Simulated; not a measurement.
**GeH5NP (doublet): density, localisation and related maps**

The calculation's input:

```
crystal:
  periodic: [false, false, false]
  atoms:
    - {symbol: Ge, position_ang: [0.104407, -0.517758, 0.106487]}
    - {symbol: "N", position_ang: [-1.119445, -0.004537, 1.403307]}
    - {symbol: P, position_ang: [1.638146, 1.153019, -0.521143]}
    - {symbol: H, position_ang: [-0.721397, -0.971134, -1.118421]}
    - {symbol: H, position_ang: [0.891604, -1.704057, 0.699798]}
    - {symbol: H, position_ang: [-0.683936, 0.249365, 2.289854]}
    - {symbol: H, position_ang: [-1.712230, 0.774294, 1.116460]}
    - {symbol: H, position_ang: [0.573870, 2.021567, -0.941142]}
basis:
  gaussian: {orbitals: def2-TZVPD}
total_charge: 0
magnetization: {spin_polarized: true, initial_magnetization: 1}
hamiltonian: {xc: pbe0}
output: {forces: true, orbitals: {seedname: orbitals}}
```

Launched as:

```sh
dft run input.yaml --threads 2 --pin off --max-ram 4350MiB --events-out events.jsonl --progress --plain --runs-dir runs
```

Geometry: B3LYP-D3(BJ)/def2-SVP.

Level of theory: isolated molecule in a Gaussian basis; Kohn-Sham density functional theory, functional PBE0.

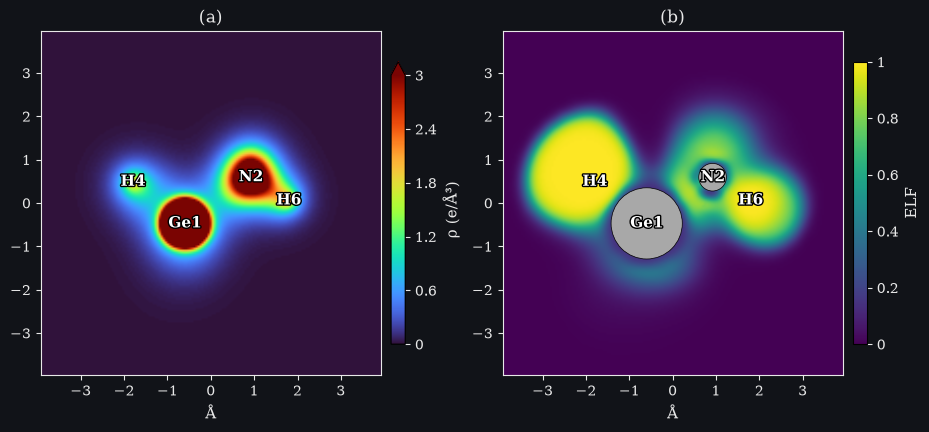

Figure 1. (a) electron density; (b) ELF on the plane of atoms Ge1, N2 and H6. Grey discs cover the atomic cores in the ELF map.

Q: What do the fields say about this system?

A: The plane passes through Ge, N and H nuclei.
Ge–N (1.86 Å): the density is about 0.94 e/Å³ at the midpoint; the ELF peaks at about 0.90 in the valence shell of N, 0.7 Å from its nucleus, and is about 0.50 at the midpoint.
N–H (1.02 Å): ρ at the midpoint is about 2.8 e/Å³; the ELF climbs to about 1 towards the hydrogen, as it does in any bond to H; a covalent bond by its length.
Ge–H (1.55 Å): the density is about 1 e/Å³ at the midpoint; the ELF climbs to about 1 towards the hydrogen.

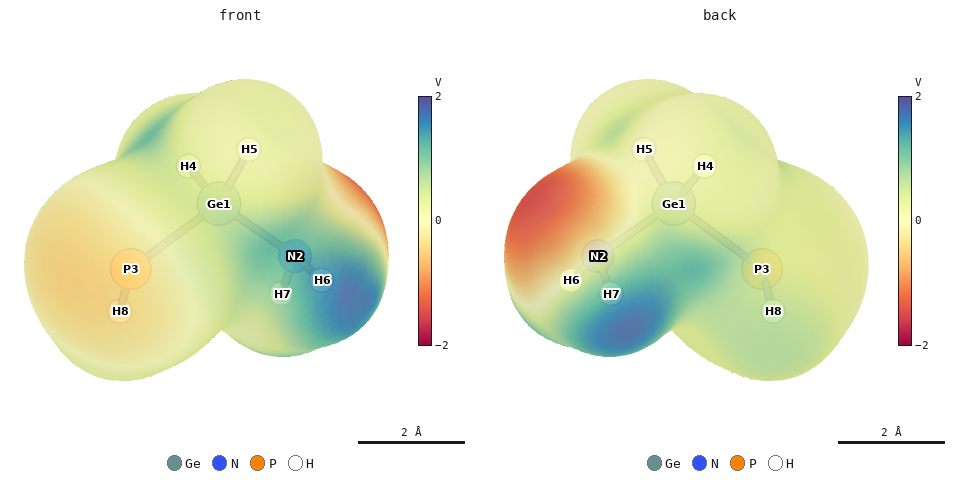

Figure 2. The electrostatic potential painted on the density surface at 0.002 e/bohr³, seen from the front and from behind; red is negative and blue positive.

Q: Which sites attract a positive test charge, and which a negative one?

A: A positive charge is drawn to the negative regions and a negative charge to the positive ones. The most negative region (about −1.5 V) lies over N2, the most positive (about +1.7 V) over H6 and H7. N2 is a likely acceptor of a hydrogen bond.

Q: What dipole moment does the calculation give?

A: Its dipole moment is 0.96 D.

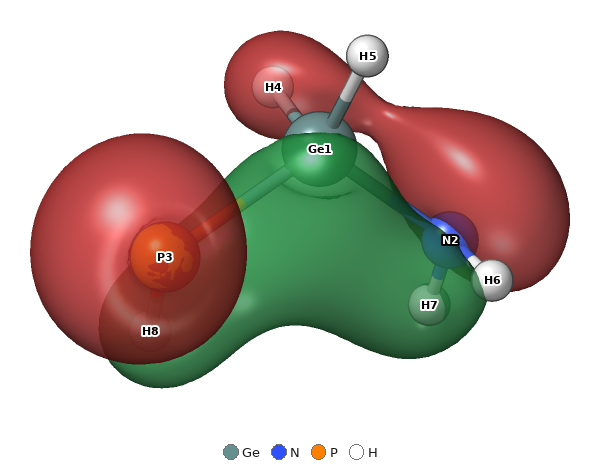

Figure 3. The HOMO−1 (β) at ±0.1 Å⁻³ᐟ² (green and red are the two phases), seen at a tilt.

Q: What is the character of this orbital?

A: Its weight (Hirshfeld) is mainly on P3 (about 35 %), N2 (about 35 %) and Ge1 (about 15 %). Its energy is −8.59 eV.

Cost: the run behind this (8 atoms in its input) took 5.1 s on 2 threads of Intel Xeon 6975P-C (Granite Rapids). The host was shared, and the program was a development build.
